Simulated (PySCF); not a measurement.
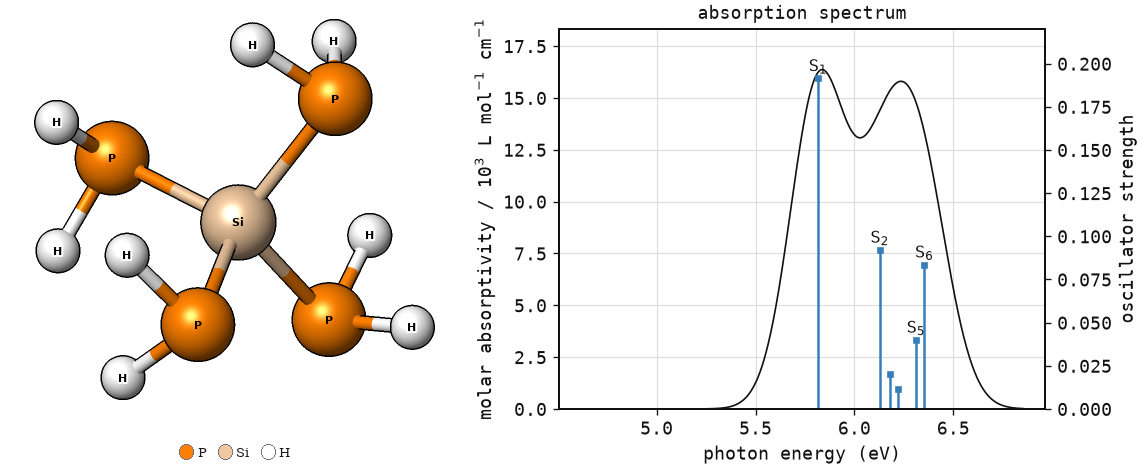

Computed absorption of SiP₄H₈, SMILES P[Si](P)(P)P. Vertical TDDFT excitations, CAM-B3LYP/def2-SVPD (IEF-PCM dimethylsulfoxide), PySCF, at a PBE0-D3(BJ)/def2-SVP geometry (no frequency check). Only the first 6 singlet excitations are included; each is broadened by a Gaussian of 1/e half-width 0.20 eV. Sticks give oscillator strengths (right axis).

Question: Does any vertical transition fall in the visible?

Answer: No singlet lies below 3.1 eV (beyond 400 nm), so at this level no vertical transition falls in the visible.

Question: Where is the lowest singlet, and is it bright?

Answer: S1 lies at 5.82 eV (213 nm) with f = 0.191, mainly HOMO → LUMO (93 %); it is bright.

Question: List the transitions behind the spectrum.

Answer:
| state | E (eV) | λ (nm) | f | main character |
| --- | --- | --- | --- | --- |
| S1 | 5.82 | 213 | 0.191 | HOMO → LUMO (93 %) |
| S2 | 6.13 | 202 | 0.092 | HOMO−1 → LUMO (74 %) |
| S3 | 6.18 | 201 | 0.020 | HOMO → LUMO+1 (56 %) |
| S4 | 6.22 | 199 | 0.012 | HOMO → LUMO+3 (45 %) |
| S5 | 6.31 | 196 | 0.040 | HOMO−1 → LUMO+1 (33 %) |
| S6 | 6.35 | 195 | 0.084 | HOMO−2 → LUMO (68 %) |

Known limits of this run: core orbitals are frozen in the response.

The TDDFT CAM-B3LYP/def2-SVPD run behind this (13 atoms in its input) needed 27 s of wall time on one thread of AMD EPYC 7R43, with a peak memory of 0.85 GiB. The host was shared with other jobs.
